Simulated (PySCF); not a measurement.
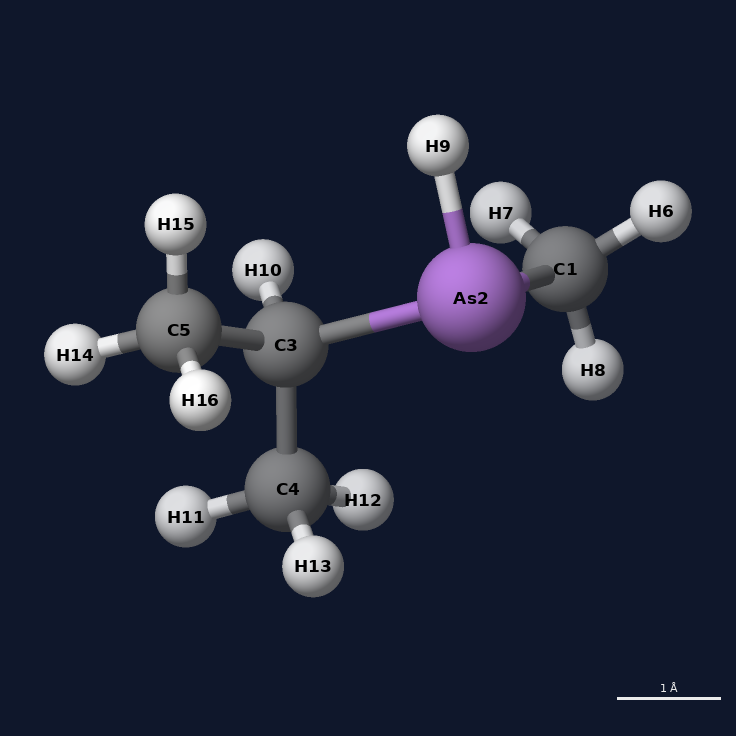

Orthographic view with a scale bar. The computed structure is the end point of a PBE0-D3(BJ)/def2-SVP optimisation. No frequency run is at hand to confirm it as a minimum.

Give an XYZ file in the frame of the picture: x to the right, y up, z towards the viewer, origin at the mean of the atomic positions.

```xyz
16
C4H11As
C    2.12   0.73  -0.91
As   1.21   0.45   0.82
C   -0.60  -0.01   0.11
C   -0.58  -1.41  -0.48
C   -1.64   0.14   1.21
H    3.05   1.29  -0.74
H    1.49   1.28  -1.63
H    2.38  -0.25  -1.34
H    0.88   1.93   1.04
H   -0.82   0.72  -0.69
H   -1.57  -1.68  -0.89
H    0.15  -1.51  -1.29
H   -0.33  -2.16   0.29
H   -2.65  -0.10   0.83
H   -1.67   1.16   1.62
H   -1.43  -0.55   2.05
```

Time and hardware: the PBE0-D3(BJ)/def2-SVP geometry optimisation behind this (16 atoms in its input) took 23 s (wall time) on one thread (processor not recorded).
